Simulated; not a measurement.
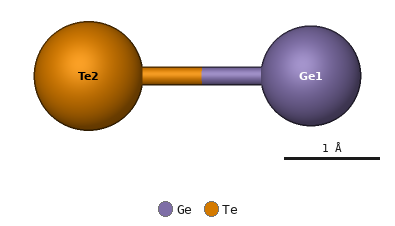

Figure 1. The structure (ball-and-stick view, seen on its broad side; atoms are numbered from 1 in the order of the input). Sticks mark near contacts. Bond lengths as drawn: Ge–Te 2.34 Å.

## Single-point calculation, with input and output: GeTe (charge +1)

System: GeTe, charge +1, multiplicity 2.
Method: CCSDT(Q)/STO-3G, UHF.

The geometry is that of the parent species in another charge or spin state.

Input file:
```yaml
basis:
  gaussian:
    orbitals: STO-3G
crystal:
  periodic: [false, false, false]
  atoms:
    - {symbol: Ge, position_ang: [0.000000, 0.000000, 0.000000]}
    - {symbol: Te, position_ang: [0.000000, 0.000000, 2.340165]}
total_charge: 1
magnetization:
  spin_polarized: true
  initial_magnetization: 1
correlation:
  method: ccsdt_q
  frozen_orbitals: {Ge: 9, Te: 18}
accuracy: high
scf:
  omitted_lower_state_checks: [cluster_reference, increment]
```

Command:
```bash
dft run molecule.yaml --threads 1 --pin off --max-ram 2610MiB --events-out events.jsonl --progress --plain --runs-dir runs
```

Log:
```
Functional definition: HF
  name "HF"
  exchange = exact_x
  correlation = 0
these checks for a lower state are left out or cut short: cluster_reference, increment
564 factors; integrals over basis functions are off by at most 4.8e-9 eV
mean field evaluation 1: about -233976.7465 eV, gradient 1.7e1 eV
mean field evaluation 2: about -233976.7769 eV, gradient 1.7e1 eV
mean field evaluation 4: about -233981.2781 eV, gradient 1.8e0 eV
mean field evaluation 8: about -233981.3505 eV, gradient 2.1e-1 eV
mean field evaluation 16: about -233981.6133 eV, gradient 1.7e-2 eV
mean field evaluation 32: about -233981.8949 eV, gradient 3.0e-5 eV
mean field evaluation 64: about -233981.5846 eV, gradient 4.1e-4 eV
mean field evaluation 96: about -233981.8861 eV, gradient 6.2e-1 eV
mean field evaluation 128: about -233979.5262 eV, gradient 2.5e0 eV
mean field evaluation 160: about -233979.0622 eV, gradient 3.7e-1 eV
mean field evaluation 192: about -233981.8949 eV, gradient 6.1e-3 eV
mean field evaluation 224: about -233979.2240 eV, gradient 6.3e-1 eV
mean field evaluation 256: about -233981.8949 eV, gradient 1.7e-1 eV
mean field evaluation 288: about -233981.3217 eV, gradient 2.4e-1 eV
mean field evaluation 320: about -233981.3288 eV, gradient 1.2e-1 eV
mean field evaluation 352: about -233981.3185 eV, gradient 3.4e-1 eV
mean field -233981.91570288 eV, -8598.6768034419 hartree, gradient 1.7e-8 eV, S^2 0.918111; 20 other end points of the search recorded, 0 dependent functions left out
27 core orbitals not correlated: weight in the atoms' cores, before any rotation towards them, 1.000 or more for the frozen orbitals, at most 0.000 for the correlated occupied ones
reference -233981.91570288 eV, -8598.6768034419 hartree; 15, 14 occupied and 3, 4 virtual orbitals, 564 factors
second order -1.11962432 eV of doubles, -0.00000000 eV of singles
cycle   1  -1.30368218 eV  change   -1.8e-1 eV  update   1.0e-1
cycle   2  -1.49068610 eV  change   -1.9e-1 eV  update   5.5e-2
cycle   3  -1.66027910 eV  change   -1.7e-1 eV  update   3.9e-2
cycle   4  -1.69149749 eV  change   -3.1e-2 eV  update   2.1e-2
cycle   5  -1.70555543 eV  change   -1.4e-2 eV  update   1.5e-2
cycle   6  -1.72160880 eV  change   -1.6e-2 eV  update   1.2e-2
cycle   7  -1.72184987 eV  change   -2.4e-4 eV  update   1.1e-2
cycle   8  -1.72179446 eV  change    5.5e-5 eV  update   1.1e-2
cycle   9  -1.71134435 eV  change    1.0e-2 eV  update   1.1e-2
cycle  10  -1.71250540 eV  change   -1.2e-3 eV  update   1.2e-2
cycle  11  -1.71288353 eV  change   -3.8e-4 eV  update   1.1e-2
cycle  12  -1.70692231 eV  change    6.0e-3 eV  update   9.3e-3
cycle  13  -1.70571482 eV  change    1.2e-3 eV  update   8.4e-3
cycle  14  -1.69512411 eV  change    1.1e-2 eV  update   5.9e-3
cycle  15  -1.69345902 eV  change    1.7e-3 eV  update   6.1e-3
cycle  16  -1.69578523 eV  change   -2.3e-3 eV  update   5.6e-3
cycle  17  -1.69622593 eV  change   -4.4e-4 eV  update   4.9e-3
cycle  18  -1.69676991 eV  change   -5.4e-4 eV  update   1.7e-3
cycle  19  -1.69563486 eV  change    1.1e-3 eV  update   1.8e-3
cycle  20  -1.69501966 eV  change    6.2e-4 eV  update   1.4e-3
cycle  21  -1.69447565 eV  change    5.4e-4 eV  update   1.3e-3
cycle  22  -1.69445454 eV  change    2.1e-5 eV  update   2.5e-4
cycle  23  -1.69443906 eV  change    1.5e-5 eV  update   1.9e-4
cycle  24  -1.69456111 eV  change   -1.2e-4 eV  update   1.7e-4
cycle  25  -1.69462472 eV  change   -6.4e-5 eV  update   1.2e-4
cycle  26  -1.69464430 eV  change   -2.0e-5 eV  update   1.1e-4
cycle  27  -1.69465638 eV  change   -1.2e-5 eV  update   9.8e-5
cycle  28  -1.69465141 eV  change    5.0e-6 eV  update   1.1e-4
cycle  29  -1.69460814 eV  change    4.3e-5 eV  update   1.3e-4
cycle  30  -1.69458526 eV  change    2.3e-5 eV  update   8.4e-5
cycle  31  -1.69453728 eV  change    4.8e-5 eV  update   8.2e-5
cycle  32  -1.69452189 eV  change    1.5e-5 eV  update   9.3e-5
cycle  33  -1.69449632 eV  change    2.6e-5 eV  update   6.0e-5
cycle  34  -1.69448353 eV  change    1.3e-5 eV  update   4.9e-5
cycle  35  -1.69447806 eV  change    5.5e-6 eV  update   2.7e-5
cycle  36  -1.69446704 eV  change    1.1e-5 eV  update   2.3e-5
cycle  37  -1.69446878 eV  change   -1.7e-6 eV  update   1.6e-5
cycle  38  -1.69447193 eV  change   -3.1e-6 eV  update   1.5e-5
cycle  39  -1.69446883 eV  change    3.1e-6 eV  update   1.1e-5
cycle  40  -1.69446928 eV  change   -4.5e-7 eV  update   5.5e-6
cycle  41  -1.69446751 eV  change    1.8e-6 eV  update   4.7e-6
cycle  42  -1.69446687 eV  change    6.3e-7 eV  update   3.1e-6
cycle  43  -1.69446663 eV  change    2.5e-7 eV  update   2.1e-6
cycle  44  -1.69446587 eV  change    7.5e-7 eV  update   2.6e-6
cycle  45  -1.69446497 eV  change    9.1e-7 eV  update   2.1e-6
cycle  46  -1.69446448 eV  change    4.9e-7 eV  update   2.4e-6
cycle  47  -1.69446405 eV  change    4.3e-7 eV  update   7.3e-7
cycle  48  -1.69446380 eV  change    2.5e-7 eV  update   5.0e-7
cycle  49  -1.69446385 eV  change   -5.0e-8 eV  update   1.8e-7
cycle  50  -1.69446385 eV  change    2.8e-9 eV  update   1.5e-7
cycle  51  -1.69446382 eV  change    2.2e-8 eV  update   1.1e-7
cycle  52  -1.69446383 eV  change   -2.7e-9 eV  update   7.5e-8
cycle  53  -1.69446381 eV  change    2.2e-8 eV  update   5.9e-8
cycle  54  -1.69446381 eV  change  -7.0e-10 eV  update   4.0e-8
cycle  55  -1.69446381 eV  change   -5.6e-9 eV  update   4.1e-8
cycle  56  -1.69446381 eV  change    3.2e-9 eV  update   2.0e-8
cycle  57  -1.69446381 eV  change    3.2e-9 eV  update   1.5e-8
cycle  58  -1.69446380 eV  change    1.9e-9 eV  update   9.6e-9
cycle  59  -1.69446380 eV  change    2.5e-9 eV  update   7.9e-9
cycle  60  -1.69446380 eV  change   6.2e-10 eV  update   7.1e-9
cycle  61  -1.69446380 eV  change  -7.1e-10 eV  update   2.6e-9
perturbative correction -0.00301534 eV, -0.0001108116 hartree
Total energy: -233983.61318201 eV, -8598.7391846497 hartree
Checks for a lower state left out: cluster_reference, increment
```

Results in brief:

| quantity | value |
| --- | --- |
| outcome | converged |
| total energy | −8598.739185 hartree |
| SCF energy | −8598.676803 hartree |
| MP2 energy | −8598.717949 hartree |
| correlation energy | −0.062381 hartree |
| basis functions | 45 |
| T1 diagnostic | 0.050 |
| ⟨S²⟩ | 0.918 |
| SCF solution under orbital rotations | stable |
| hardware | 1 thread of Arm Neoverse V1, 24 GiB of memory available, shared host |
| wall time | 34 s |
| peak memory | 0.49 GiB |

Remarks:

⟨S²⟩ is 0.92 against 0.75 for a pure state: the solution is spin-contaminated.
